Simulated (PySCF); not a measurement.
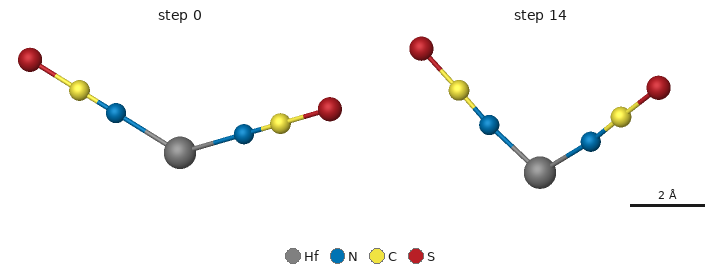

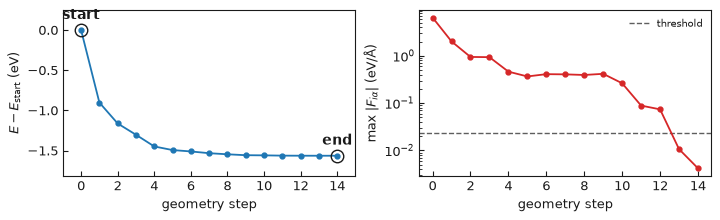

First and last geometry of a relaxation of HfC₂N₂S₂ (charge +2), with the history of the run. The picture is a ball-and-stick view, seen at a tilt.

Method: RKS PBE0, Hf def2-SVP with ECP60, N def2-SVP, C def2-SVP, S def2-SVP; non-relativistic Hamiltonian with scalar-relativistic core potentials; density fitting in PySCF 2.14.0.

Input
```
mol = gto.M(atom='''
Hf     0.00000     0.00000    -0.62006
N      1.90150    -0.00000     0.23094
C      2.98770    -0.00000     0.71704
S      4.45720    -0.00000     1.37464
N     -1.90150     0.00000     0.23094
C     -2.98770     0.00000     0.71704
S     -4.45720     0.00000     1.37464''',
    basis={'Hf': 'def2-SVP', 'N': 'def2-SVP', 'C': 'def2-SVP', 'S': 'def2-SVP'},
    ecp={'Hf': 'def2-SVP'},
    charge=2, spin=0)
mf = dft.RKS(mol, xc='PBE0')
mf.grids.atom_grid = (50, 194)  # f atoms: at least (60, 302), unpruned
mf = mf.density_fit()  # Hf def2-universal-JKFIT, N def2-universal-JKFIT, C def2-universal-JKFIT, S def2-universal-JKFIT
mf.conv_tol = 1e-08; mf.max_cycle = 55
mf.kernel(dm0)
# quasi-Newton relaxation in Cartesian coordinates to a largest gradient under 0.00045 Eh/bohr, steps kept in the point group
```

Launched with:
```bash
OMP_NUM_THREADS=2 python run.py
```

Q: Did the run converge, and what did it change?

A: It converged. Over 14 geometry steps the energy falls by 1.563 eV. The largest force component goes from 6.5 to 0.0042 eV/Å. The largest moves after the best rigid fit, 1.05 Å, are those of S4 and S7. Largest moves by element: S 1.05 Å, C 0.59 Å, Hf 0.58 Å, N 0.48 Å. Near-neighbour distances that change, for instance: Hf1–N2 2.083 → 1.895 Å, C3–S4 1.610 → 1.525 Å, N2–C3 1.190 → 1.249 Å. Bond angles that change, for instance: N2–Hf1–N5 131.8° → 105.5°, Hf1–N5–C6 180.0° → 173.3°. The run took 54 s on 2 threads of Intel(R) Xeon(R) 6975P-C (Granite Rapids) (shared host), peak memory 0.85 GiB.
